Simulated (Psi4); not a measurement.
# O2: geometry relaxation (part 1 of 3)

The run: geometry relaxation of O2, multiplicity 3. Method and program: PBE/def2-SVP, UKS, dispersion D4 (Psi4 1.11).

The geometry comes from this level: GFN2-xTB, rattled.

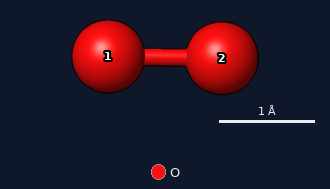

**Figure 1.** The input geometry (ball-and-stick view, seen at a tilt; atoms are numbered from 1 in the order of the input). Bond lengths as drawn: O–O 1.20 Å.

**Input file (o2.in)**
```
memory 3.3 GB

molecule mol {
  0 3
  O      0.583842    -0.142367     0.266584
  O     -0.458388     0.157001    -0.250089
  symmetry c1
}

set globals {
  basis                   def2-SVP
  reference               uks
  scf_type                df
  geom_maxiter            60
  max_force_g_convergence 0.0005
}

e, wfn = optimize("pbe-d4", return_wfn=True)
print_variables()
```

Launched with:
```bash
psi4 -n 2 o2.in o2.out
```

**The program's output**
```
Psi4 1.11 release

gradient() will perform analytic gradient computation.

   => Loading Basis Set <=

    Name: DEF2-SVP
    Role: ORBITAL
    Keyword: BASIS

   => PBE-D4(BJ,EEQ)ATM: Empirical Dispersion <=

        a1 =       0.385750
        a2 =       4.806885
       alp =      16.000000
        s6 =       1.000000
        s8 =       0.959481
        s9 =       1.000000
        ga =       3.000000
        gc =       2.000000
        wf =       6.000000

         ---------------------------------------------------------
                                   SCF
                              UKS Reference
                        2 Threads,   3147 MiB Core
         ---------------------------------------------------------

  ==> Geometry <==

    Molecular point group: c1
    Full point group: D_inf_h

    Geometry (in Angstrom), charge = 0, multiplicity = 3:

       Center              X                  Y                   Z               Mass
    ------------   -----------------  -----------------  -----------------  -----------------
         O            0.600586288816    -0.000000000000     0.000000000000    15.994914619570
         O           -0.600586288816     0.000000000000    -0.000000000000    15.994914619570

  Running in c1 symmetry.

  Rotational constants: A = ************  B =      1.46094  C =      1.46094 [cm^-1]
  Rotational constants: A = ************  B =  43798.01733  C =  43798.01733 [MHz]
  Nuclear repulsion =   28.195233652162617

  Charge       = 0
  Multiplicity = 3
  Electrons    = 16
  Nalpha       = 9
  Nbeta        = 7

  ==> Algorithm <==

  SCF Algorithm Type is DF.
  DIIS enabled.
  MOM disabled.
  Fractional occupation disabled.
  Guess Type is SAD.
  Energy threshold   = 1.00e-08
  Density threshold  = 1.00e-08
  Integral threshold = 1.00e-12

  ==> Primary Basis <==

  Basis Set: DEF2-SVP
    Blend: DEF2-SVP
    Number of shells: 12
    Number of basis functions: 28
    Number of Cartesian functions: 30
    Spherical Harmonics?: true
    Max angular momentum: 2

  ==> DFT Potential <==

   => LibXC <=

    Version 7.1.2

   => Composite Functional: PBE-D4BJEEQATM <=

    PBE GGA Exchange-Correlation Functional

    Deriv               =              1
    GGA                 =           TRUE
    Meta                =          FALSE

    Exchange Hybrid     =          FALSE
    MP2 Hybrid          =          FALSE

   => Exchange Functionals <=

    1.0000     XC_GGA_X_PBE

   => Correlation Functionals <=

    1.0000     XC_GGA_C_PBE

   => LibXC Density Thresholds  <==

    XC_GGA_C_PBE:  1.00E-12
    XC_GGA_X_PBE:  1.00E-15

   => Molecular Quadrature <=

    Radial Scheme          =       TREUTLER
    Pruning Scheme         =           NONE
    Nuclear Scheme         =       TREUTLER

    Blocking Scheme        =         OCTREE
    BS radius alpha        =              1
    Pruning alpha          =              1
    Radial Points          =             75
    Spherical Points       =            302
    Total Points           =          41434
    Total Blocks           =            370
    Max Points             =            252
    Max Functions          =             28
    Weights Tolerance      =       1.00E-15

   => Loading Basis Set <=

    Name: (DEF2-SVP AUX)
    Role: JKFIT
    Keyword: DF_BASIS_SCF

  ==> Integral Setup <==

  DFHelper Memory: AOs need 0.001 GiB; user supplied 2.273 GiB.
  SCF_SUBTYPE=INCORE selected. In-core MEM_DF algorithm will be used.
  Using in-core AOs.

  ==> MemDFJK: Density-Fitted J/K Matrices <==

    J tasked:                   Yes
    K tasked:                    No
    wK tasked:                   No
    Memory [MiB]:              2327
    Algorithm:                 Core
    Schwarz Cutoff:           1E-12
    Mask sparsity (%):       0.0000
    Fitting Condition:        1E-10

   => Auxiliary Basis Set <=

  Basis Set: (DEF2-SVP AUX)
    Blend: DEF2-UNIVERSAL-JKFIT
    Number of shells: 50
    Number of basis functions: 154
    Number of Cartesian functions: 186
    Spherical Harmonics?: true
    Max angular momentum: 4

  Cached 100.0% of DFT collocation blocks in 0.032 [GiB].

  Minimum eigenvalue in the overlap matrix is 1.4669321018E-02.
  Reciprocal condition number of the overlap matrix is 4.8003110646E-03.
    Using symmetric orthogonalization.

  ==> Pre-Iterations <==

  SCF Guess: Superposition of Atomic Densities via on-the-fly atomic UHF (no occupation information).

   -------------------------
    Irrep   Nso     Nmo
   -------------------------
     A         28      28
   -------------------------
    Total      28      28
   -------------------------

  ==> Iterations <==

                           Total Energy        Delta E     RMS |[F,P]|

   @DF-UKS iter SAD:  -149.82155161549304   -1.49822e+02   0.00000e+00
   @DF-UKS iter   1:  -150.04680757539123   -2.25256e-01   7.85654e-03 DIIS/ADIIS
   @DF-UKS iter   2:  -150.05611621488106   -9.30864e-03   5.60844e-03 DIIS/ADIIS
   @DF-UKS iter   3:  -150.06567070728136   -9.55449e-03   8.19696e-04 DIIS/ADIIS
   @DF-UKS iter   4:  -150.06586522366334   -1.94516e-04   1.28927e-04 DIIS/ADIIS
   @DF-UKS iter   5:  -150.06587060699036   -5.38333e-06   3.37465e-06 DIIS
   @DF-UKS iter   6:  -150.06587061313897   -6.14861e-09   1.76624e-07 DIIS
   @DF-UKS iter   7:  -150.06587061315190   -1.29319e-11   1.25589e-08 DIIS
   @DF-UKS iter   8:  -150.06587061315199   -8.52651e-14   1.56460e-09 DIIS
  Energy and wave function converged.

  ==> Post-Iterations <==

   Electrons on quadrature grid:
      Nalpha   =    8.9999994611 ; deviation = -5.389e-07
      Nbeta    =    6.9999996509 ; deviation = -3.491e-07
      Ntotal   =   15.9999991119 ; deviation = -8.881e-07

   @Spin Contamination Metric:   3.088241606E-03
   @S^2 Expected:                2.000000000E+00
   @S^2 Observed:                2.003088242E+00
   @S   Expected:                1.000000000E+00
   @S   Observed:                1.000000000E+00

    Orbital Energies [Eh]
    ---------------------

    Alpha Occupied:

       1A    -18.895000     2A    -18.894545     3A     -1.196596
       4A     -0.719989     5A     -0.490120     6A     -0.490120
       7A     -0.484027     8A     -0.235634     9A     -0.235634

    Alpha Virtual:

      10A      0.175664    11A      0.676791    12A      0.764148
      13A      0.764148    14A      0.770972    15A      0.852700
      16A      0.880835    17A      0.880835    18A      1.115306
      19A      2.000477    20A      2.000477    21A      2.254286
      22A      2.254288    23A      2.549559    24A      2.549562
      25A      2.683994    26A      3.194993    27A      3.194993
      28A      3.705782

    Beta Occupied:

       1A    -18.869249     2A    -18.868822     3A     -1.153209
       4A     -0.655513     5A     -0.448963     6A     -0.420399
       7A     -0.420399

    Beta Virtual:

       8A     -0.150386     9A     -0.150386    10A      0.216088
      11A      0.707969    12A      0.795000    13A      0.815084
      14A      0.815084    15A      0.866302    16A      0.933715
      17A      0.933715    18A      1.150684    19A      2.038519
      20A      2.038519    21A      2.333298    22A      2.333300
      23A      2.635121    24A      2.635123    25A      2.725380
      26A      3.246317    27A      3.246317    28A      3.741680

    Final Occupation by Irrep:
              A
    DOCC [     7 ]
    SOCC [     2 ]
    NA   [     9 ]
    NB   [     7 ]

  @DF-UKS Final Energy:  -150.06587061315199

   => Energetics <=

    Nuclear Repulsion Energy =             28.1952336521626172
    One-Electron Energy =                -261.9761566130001711
    Two-Electron Energy =                 100.6122586453236210
    DFT Exchange-Correlation Energy =     -16.8969274786083652
    Empirical Dispersion Energy =          -0.0002788190296770
    VV10 Nonlocal Energy =                  0.0000000000000000
    Total Energy =                       -150.0658706131519864

  UHF NO Occupations:
  HONO-2 :    7  A 1.9995121
  HONO-1 :    8  A 1.0000000
  HONO-0 :    9  A 1.0000000
  LUNO+0 :   10  A 0.0004879
  LUNO+1 :   11  A 0.0004879
  LUNO+2 :   12  A 0.0003975
  LUNO+3 :   13  A 0.0001535

Computation Completed

Properties will be evaluated at   0.000000,   0.000000,   0.000000 [a0]

Properties computed using the SCF density matrix

 Multipole Moments:

 ------------------------------------------------------------------------------------
     Multipole            Electronic (a.u.)      Nuclear  (a.u.)        Total (a.u.)
 ------------------------------------------------------------------------------------

 L = 1.  Multiply by 2.5417464519 to convert [e a0] to [Debye]
 Dipole X            :          0.0000003            0.0000000            0.0000003
 Dipole Y            :          0.0000000            0.0000000            0.0000000
 Dipole Z            :         -0.0000000            0.0000000           -0.0000000
 Magnitude           :                                                    0.0000003

 ------------------------------------------------------------------------------------

	total time  =          3 seconds =       0.05 minutes

         ------------------------------------------------------------
                                   SCF GRAD
         ------------------------------------------------------------

  ==> Geometry <==

    Molecular point group: c1
    Full point group: D_inf_h

    Geometry (in Angstrom), charge = 0, multiplicity = 3:

       Center              X                  Y                   Z               Mass
    ------------   -----------------  -----------------  -----------------  -----------------
         O            0.600586288816    -0.000000000000     0.000000000000    15.994914619570
         O           -0.600586288816     0.000000000000    -0.000000000000    15.994914619570

  Nuclear repulsion =   28.195233652162617

  ==> Basis Set <==

  Basis Set: DEF2-SVP
    Blend: DEF2-SVP
    Number of shells: 12
    Number of basis functions: 28
    Number of Cartesian functions: 30
    Spherical Harmonics?: true
    Max angular momentum: 2

  ==> DFJKGrad: Density-Fitted SCF Gradients <==

    Gradient:                    1
    J tasked:                  Yes
    K tasked:                   No
    wK tasked:                  No
    Integrals threads:           2
    Memory [MiB]:             2360
    Schwarz Cutoff:          1E-12
    Fitting Condition:       1E-10

   => Auxiliary Basis Set <=

  Basis Set: (DEF2-SVP AUX)
    Blend: DEF2-UNIVERSAL-JKFIT
    Number of shells: 50
    Number of basis functions: 154
    Number of Cartesian functions: 186
    Spherical Harmonics?: true
    Max angular momentum: 4

   => Molecular Quadrature <=

    Radial Scheme          =       TREUTLER
    Pruning Scheme         =           NONE
    Nuclear Scheme         =       TREUTLER

    Blocking Scheme        =         OCTREE
    BS radius alpha        =              1
    Pruning alpha          =              1
    Radial Points          =             75
    Spherical Points       =            302
    Total Points           =          41434
    Total Blocks           =            370
    Max Points             =            252
    Max Functions          =             28
    Weights Tolerance      =       1.00E-15

  -Total Gradient:
     Atom            X                  Y                   Z
    ------   -----------------  -----------------  -----------------
       1       -0.019397098159    -0.000000000000    -0.000000000000
       2        0.019397098159     0.000000000000     0.000000000000

	total time  =          1 seconds =       0.02 minutes

    			-----------------------------------------

    			 OPTKING 3.0: for geometry optimizations

    			        with contributions from

    			-----------------------------------------

	                            ===> Fragment 1 <==

	 Z (Atomic Numbers)          Masses                          Geom
	       8.000000            15.994915          1.13494360 -0.00000000  0.00000000
	       8.000000            15.994915         -1.13494360  0.00000000 -0.00000000

	 - Coordinate -           - BOHR/RAD -       - ANG/DEG -
	 R(1,2)           =         2.269887           1.201173

	        --- Internal Coordinate Step in ANG or DEG, aJ/ANG or AJ/DEG ---
	-------------------------------------------------------------------------------
	           Coordinate      Previous         Force          Change          New
	           ----------      --------        ------          ------        ------
	               R(1,2)       1.20117        0.15981        0.00984       1.21102
	-------------------------------------------------------------------------------

	                                 ==> Convergence Check <==

	Measures of convergence in internal coordinates in au.

	Criteria marked as inactive (o), active & met (*), and active & unmet ( ).

	----------------------------------------------------------------------------------------------~
	   Step    Total Energy     Delta E     Max Force     RMS Force      Max Disp      RMS Disp   ~
	----------------------------------------------------------------------------------------------~
	  Convergence Criteria              o    5.00e-04 *             o             o             o~
	----------------------------------------------------------------------------------------------~
	     1    -150.06587061   -1.50e+02 o    1.94e-02      1.94e-02 o    1.86e-02 o    1.86e-02 o  ~
	----------------------------------------------------------------------------------------------

Next Geometry in Ang
	Fragment 1 (Ang)

	    O   0.6055082651  -0.0000000000   0.0000000000
	    O  -0.6055082651   0.0000000000  -0.0000000000

    Structure for next step:
    Molecular point group: c1
    Full point group: D_inf_h

    Geometry (in Angstrom), charge = 0, multiplicity = 3:

    O            0.605508265133    -0.000000000000     0.000000000000
    O           -0.605508265133     0.000000000000    -0.000000000000

gradient() will perform analytic gradient computation.

  ==> Geometry <==

    Molecular point group: c1
    Full point group: D_inf_h

    Geometry (in Angstrom), charge = 0, multiplicity = 3:

       Center              X                  Y                   Z               Mass
    ------------   -----------------  -----------------  -----------------  -----------------
         O            0.605508265133    -0.000000000000     0.000000000000    15.994914619570
         O           -0.605508265133     0.000000000000    -0.000000000000    15.994914619570

  Running in c1 symmetry.

  Rotational constants: A = ************  B =      1.43729  C =      1.43729 [cm^-1]
  Rotational constants: A = ************  B =  43088.87212  C =  43088.87212 [MHz]
  Nuclear repulsion =   27.966043927950661

  Charge       = 0
  Multiplicity = 3
  Electrons    = 16
  Nalpha       = 9
  Nbeta        = 7

  ==> Algorithm <==

  SCF Algorithm Type is DF.
  DIIS enabled.
  MOM disabled.
  Fractional occupation disabled.
  Guess Type is READ.
  Energy threshold   = 1.00e-08
  Density threshold  = 1.00e-08
  Integral threshold = 1.00e-12

   => Molecular Quadrature <=

    Radial Scheme          =       TREUTLER
    Pruning Scheme         =           NONE
    Nuclear Scheme         =       TREUTLER

    Blocking Scheme        =         OCTREE
    BS radius alpha        =              1
    Pruning alpha          =              1
    Radial Points          =             75
    Spherical Points       =            302
    Total Points           =          41436
    Total Blocks           =            376
    Max Points             =            252
    Max Functions          =             28
    Weights Tolerance      =       1.00E-15

   => Loading Basis Set <=

    Name: DEF2-SVP
    Role: ORBITAL
    Keyword: BASIS

  Reading orbitals from file scr/o2.mol.21517.180.npy, no projection.

   => Auxiliary Basis Set <=

  Basis Set: (DEF2-SVP AUX)
    Blend: DEF2-UNIVERSAL-JKFIT
    Number of shells: 50
    Number of basis functions: 154
    Number of Cartesian functions: 186
    Spherical Harmonics?: true
    Max angular momentum: 4

  Cached 100.0% of DFT collocation blocks in 0.032 [GiB].

  Minimum eigenvalue in the overlap matrix is 1.5255566625E-02.
  Reciprocal condition number of the overlap matrix is 5.0102281556E-03.
    Using symmetric orthogonalization.

  ==> Pre-Iterations <==

  SCF Guess: Orbitals guess was supplied from a previous computation.

   -------------------------------------------------------
    Irrep   Nso     Nmo     Nalpha   Nbeta   Ndocc  Nsocc
   -------------------------------------------------------
     A         28      28       9       7       7       2
   -------------------------------------------------------
    Total      28      28       9       7       7       2
   -------------------------------------------------------

  ==> Iterations <==

                           Total Energy        Delta E     RMS |[F,P]|

   @DF-UKS iter   0:  -150.05537424572384   -1.50055e+02   1.21882e-03
   @DF-UKS iter   1:  -150.06606353769533   -1.06893e-02   2.93401e-04 DIIS/ADIIS
   @DF-UKS iter   2:  -150.06607737416820   -1.38365e-05   1.77003e-04 DIIS/ADIIS
   @DF-UKS iter   3:  -150.06608558831718   -8.21415e-06   2.35454e-05 DIIS
   @DF-UKS iter   4:  -150.06608576243951   -1.74122e-07   3.19745e-07 DIIS
   @DF-UKS iter   5:  -150.06608576224582    1.93694e-10   8.90154e-07 DIIS
   @DF-UKS iter   6:  -150.06608576247055   -2.24730e-10   3.35859e-08 DIIS
   @DF-UKS iter   7:  -150.06608576247095   -3.97904e-13   6.90028e-10 DIIS
  Energy and wave function converged.
```

The Psi4 run behind this (2 atoms in its input) took 13 s on 2 threads of Intel Xeon at 2.5 GHz (Skylake/Cascade Lake). The host was shared, so the time is rough.
